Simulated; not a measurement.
C2H9NSiTe: several calculations on one system

### Relaxation

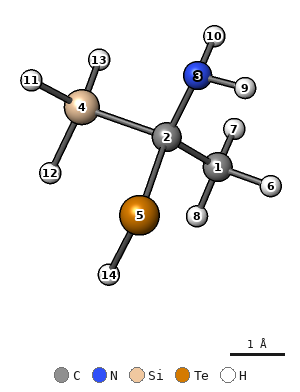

This is the input geometry for a relaxation of C$_{2}$H$_{9}$NSiTe. The picture is a ball-and-stick view, seen at a tilt.

The run was meant to prepare an end point of a later path (torsion) calculation, from a guessed geometry; whether the relaxed structure still is that end point isn't judged here.

The calculation used RKS BLYP-D4/def2-SVP.

Input file:
```yaml
crystal:
  periodic: [false, false, false]
  atoms:
    - { symbol: C, position_ang: [-0.8303, 0.7949, 0.6712] }
    - { symbol: C, position_ang: [0.163, 0.227, -0.283] }
    - { symbol: "N", position_ang: [1.3991, 0.9627, -0.2184] }
    - { symbol: Si, position_ang: [0.5384, -1.5614, 0.156] }
    - { symbol: Te, position_ang: [-0.5601, 0.2969, -2.3238] }
    - { symbol: H, position_ang: [-1.0672, 1.9154, 0.3844] }
    - { symbol: H, position_ang: [-0.4993, 0.8067, 1.7165] }
    - { symbol: H, position_ang: [-1.7996, 0.3016, 0.5799] }
    - { symbol: H, position_ang: [1.2705, 1.969, -0.4536] }
    - { symbol: H, position_ang: [1.7614, 0.986, 0.8128] }
    - { symbol: H, position_ang: [1.4431, -2.1465, -0.7434] }
    - { symbol: H, position_ang: [-0.7781, -2.3121, 0.0719] }
    - { symbol: H, position_ang: [0.9231, -1.635, 1.521] }
    - { symbol: H, position_ang: [-1.9771, -0.6345, -1.8626] }
basis:
  gaussian: { orbitals: def2-SVP }
hamiltonian:
  xc: blyp
  dispersion: d4
relax:
  f_tol: 0.015
  max_steps: 40
```

Launched with:
```bash
dft run input.yaml --threads 2 --pin off --max-ram 3072MiB --backend cpu --events-out ev --progress --plain --runs-dir out
```

Where does the relaxation end?

The energy falls by 60.4 kJ/mol in 7 accepted moves (8 points after the start). The largest force component goes from 2.5 to 0.012 eV/Å. The line search rejected the trial step at point 3 of the run, counted from 0. The largest move after the best rigid fit is that of H14, 0.47 Å. By element the largest moves are H 0.47 Å, Te 0.14 Å, C 0.13 Å, Si 0.08 Å, N 0.05 Å. Some distances before and after: C2–Te5 2.166 → 2.291 Å, Si4–H13 1.420 → 1.512 Å, Si4–H11 1.403 → 1.494 Å, C1–H6 1.181 → 1.110 Å. Bond angles that change, for instance: H11–Si4–H13 114.8° → 108.5°, N3–C2–Te5 108.2° → 102.8°, C2–C1–H7 114.4° → 109.3°. Cost: 58 s on 2 threads of Arm Neoverse N1, on a shared host, peak memory 0.18 GiB.

History of the run:

```json
{"step": "0", "E − E(0), kJ/mol": "0.00", "largest force component, eV/Å": "2.4775", "note": ""}
{"step": "1", "E − E(0), kJ/mol": "-50.00", "largest force component, eV/Å": "1.0902", "note": ""}
{"step": "2", "E − E(0), kJ/mol": "-58.16", "largest force component, eV/Å": "0.3232", "note": ""}
{"step": "3", "E − E(0), kJ/mol": "-57.87", "largest force component, eV/Å": "0.3348", "note": "rejected"}
{"step": "4", "E − E(0), kJ/mol": "-59.43", "largest force component, eV/Å": "0.1323", "note": ""}
{"step": "5", "E − E(0), kJ/mol": "-60.08", "largest force component, eV/Å": "0.1385", "note": ""}
{"step": "6", "E − E(0), kJ/mol": "-60.35", "largest force component, eV/Å": "0.0253", "note": ""}
{"step": "7", "E − E(0), kJ/mol": "-60.38", "largest force component, eV/Å": "0.0230", "note": ""}
{"step": "8", "E − E(0), kJ/mol": "-60.39", "largest force component, eV/Å": "0.0116", "note": ""}
```

Final geometry:

```xyz
14

C    -0.9504    0.8321    0.6650
C     0.1635    0.2230   -0.2032
N     1.4041    0.9848   -0.2577
Si    0.5421   -1.6087    0.2206
Te   -0.5052    0.1878   -2.3941
H    -1.1850    1.8689    0.3444
H    -0.6108    0.8710    1.7248
H    -1.8889    0.2440    0.6302
H     1.2196    1.9958   -0.3333
H     1.9748    0.8374    0.5871
H     1.5515   -2.1857   -0.7182
H    -0.7266   -2.4031    0.1972
H     1.1086   -1.6517    1.6213
H    -2.1105   -0.2248   -2.0552
```

After the run, drawn alike:

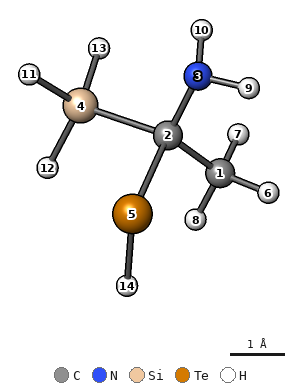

### Relaxation

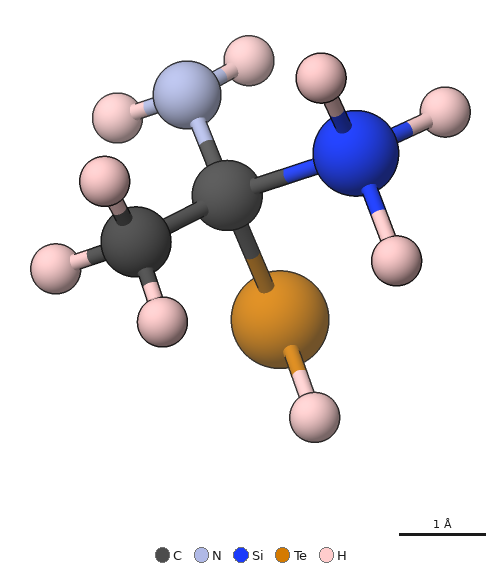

C2H9NSiTe, before the relaxation. The picture is a ball-and-stick view, seen at a tilt.

The run was meant to prepare an end point of a later path (torsion) calculation, from a guessed geometry; whether the relaxed structure still is that end point isn't judged here.

Theory: RKS BLYP-D4/def2-SVP.

The input:
```yaml
crystal:
  periodic: [false, false, false]
  atoms:
    - { symbol: C, position_ang: [-0.8303, 0.7949, 0.6712] }
    - { symbol: C, position_ang: [0.163, 0.227, -0.283] }
    - { symbol: "N", position_ang: [1.3991, 0.9627, -0.2184] }
    - { symbol: Si, position_ang: [0.5384, -1.5614, 0.156] }
    - { symbol: Te, position_ang: [-0.5601, 0.2969, -2.3238] }
    - { symbol: H, position_ang: [-1.0672, 1.9154, 0.3844] }
    - { symbol: H, position_ang: [-0.4993, 0.8067, 1.7165] }
    - { symbol: H, position_ang: [-1.7996, 0.3016, 0.5799] }
    - { symbol: H, position_ang: [2.11288, 0.59104, -0.87937] }
    - { symbol: H, position_ang: [1.23796, 1.98655, -0.56617] }
    - { symbol: H, position_ang: [1.4431, -2.1465, -0.7434] }
    - { symbol: H, position_ang: [-0.7781, -2.3121, 0.0719] }
    - { symbol: H, position_ang: [0.9231, -1.635, 1.521] }
    - { symbol: H, position_ang: [-1.9771, -0.6345, -1.8626] }
basis:
  gaussian: { orbitals: def2-SVP }
hamiltonian:
  xc: blyp
  dispersion: d4
relax:
  f_tol: 0.015
  max_steps: 40
```

Command:
```bash
dft run input.yaml --threads 2 --pin off --max-ram 3072MiB --backend cpu --events-out ev --progress --plain --runs-dir out
```

### What does the optimiser find from here?

The atom that moves furthest after the best rigid fit is H14 (0.35 Å). Largest moves by element: H 0.35 Å, Te 0.27 Å, C 0.09 Å, Si 0.06 Å, N 0.03 Å. Some distances before and after: C2–Te5 2.166 → 2.411 Å, Si4–H11 1.403 → 1.498 Å, Si4–H13 1.420 → 1.507 Å, C1–H6 1.181 → 1.110 Å. Bond angles that change, for instance: C2–Te5–H14 90.3° → 96.6°, H9–N3–H10 103.5° → 109.7°, H11–Si4–H13 114.8° → 108.6°. Over 8 geometry steps the energy falls by 62.0 kJ/mol. The largest force component goes from 2.6 to 0.009 eV/Å.

The structure at the end:

```xyz
14

C    -0.8567    0.8821    0.6608
C     0.2014    0.2246   -0.2290
N     1.4078    0.9768   -0.2374
Si    0.5357   -1.6162    0.1787
Te   -0.7266    0.1331   -2.4522
H    -1.0693    1.9210    0.3327
H    -0.4836    0.9210    1.7080
H    -1.8111    0.3238    0.6459
H     2.1602    0.5879   -0.8155
H     1.2837    1.9746   -0.4537
H     1.6321   -2.1159   -0.7122
H    -0.7126   -2.4177   -0.0080
H     0.9871   -1.7371    1.6117
H    -2.2422   -0.4648   -2.0055
```

The end point in the same view:

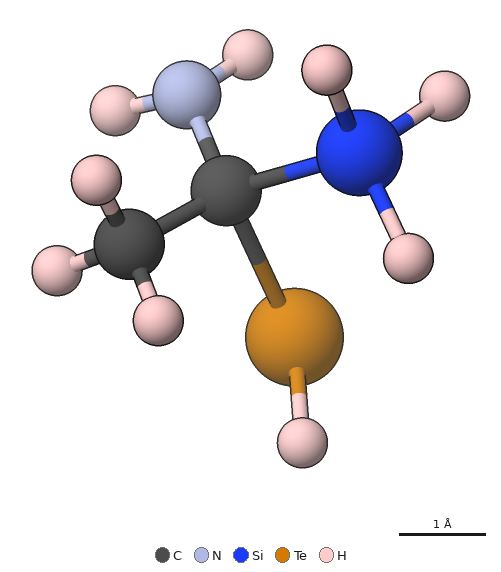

### Path

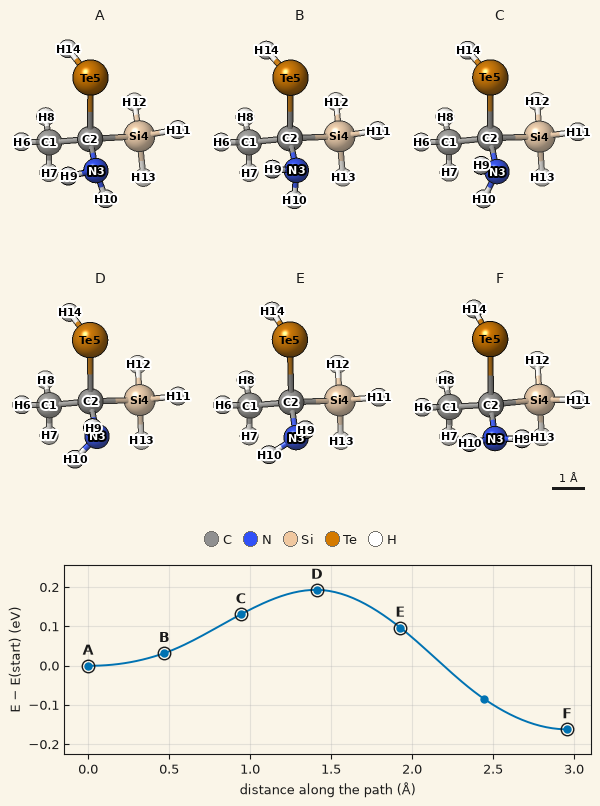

A search for the minimum-energy path of C2H9NSiTe by the nudged elastic band. Images are numbered from 0 (start) to 6 (end). Frames A to F are images 0, 1, 2, 3, 4, 6. The picture is a ball-and-stick view, seen at a tilt.

The calculation used RKS BLYP-D4/def2-SVP.

The input:
```yaml
crystal:
  periodic: [false, false, false]
  atoms:
    - { symbol: C, position_ang: [-0.950218, 0.833065, 0.663959] }
    - { symbol: C, position_ang: [0.163665, 0.222801, -0.203307] }
    - { symbol: "N", position_ang: [1.404719, 0.983868, -0.257917] }
    - { symbol: Si, position_ang: [0.541214, -1.608776, 0.22205] }
    - { symbol: Te, position_ang: [-0.504156, 0.186234, -2.394468] }
    - { symbol: H, position_ang: [-1.184111, 1.869773, 0.342524] }
    - { symbol: H, position_ang: [-0.611008, 0.872638, 1.723956] }
    - { symbol: H, position_ang: [-1.88905, 0.245412, 0.629334] }
    - { symbol: H, position_ang: [1.220785, 1.994883, -0.33435] }
    - { symbol: H, position_ang: [1.97501, 0.836767, 0.587254] }
    - { symbol: H, position_ang: [1.550613, -2.187083, -0.715987] }
    - { symbol: H, position_ang: [-0.72789, -2.402551, 0.198721] }
    - { symbol: H, position_ang: [1.107169, -1.651069, 1.622996] }
    - { symbol: H, position_ang: [-2.109842, -0.225261, -2.055865] }
basis:
  gaussian: { orbitals: def2-SVP }
hamiltonian:
  xc: blyp
  dispersion: d4
neb:
  order_check: false
  images: 5
  f_tol: 0.05
  max_iterations: 60
  initial_path: idpp
  final_atoms:
    - { symbol: C, position_ang: [-0.95478518, 0.83025921, 0.78932873] }
    - { symbol: C, position_ang: [0.1792126, 0.2619351, -0.06779894] }
    - { symbol: "N", position_ang: [1.36460337, 1.03523685, 0.06669923] }
    - { symbol: Si, position_ang: [0.52833441, -1.59779115, 0.22573875] }
    - { symbol: Te, position_ang: [-0.58676669, 0.32105284, -2.35294306] }
    - { symbol: H, position_ang: [-1.16877967, 1.88673268, 0.52453452] }
    - { symbol: H, position_ang: [-0.65769946, 0.79699191, 1.86075554] }
    - { symbol: H, position_ang: [-1.89198289, 0.25675861, 0.6641751] }
    - { symbol: H, position_ang: [2.16519447, 0.70537011, -0.48264046] }
    - { symbol: H, position_ang: [1.23199312, 2.04394589, -0.08356442] }
    - { symbol: H, position_ang: [1.69671024, -2.00798425, -0.61807835] }
    - { symbol: H, position_ang: [-0.68389976, -2.4063361, -0.10958878] }
    - { symbol: H, position_ang: [0.88007731, -1.81810277, 1.67474407] }
    - { symbol: H, position_ang: [-2.11531187, -0.33736795, -2.06246195] }
```

Launched with:
```bash
dft run input.yaml --threads 2 --pin off --max-ram 3072MiB --backend cpu --events-out ev --progress --plain --runs-dir out
```

What happens along the path, and what is the barrier?

Answer. The energy climbs by 0.193 eV to image 3 and then falls by 0.355 eV, so the end point sits at −0.162 eV. The motion is a rotation about the C2–N3 bond by about 135°. No bond forms or breaks between the ends. Among the angles between lasting bonds that change up to the highest image: N3–C2–Te5 102.8° → 107.8°, N3–C2–Si4 109.8° → 106.1°. The band converged in 7 iterations, with a climbing image at the top. At the top, the vibrational analysis gives one imaginary mode (382i cm⁻¹), as a transition state must have.

The run took 3.8 min on 2 threads of Arm Neoverse N1, on a shared host, peak memory 0.19 GiB.
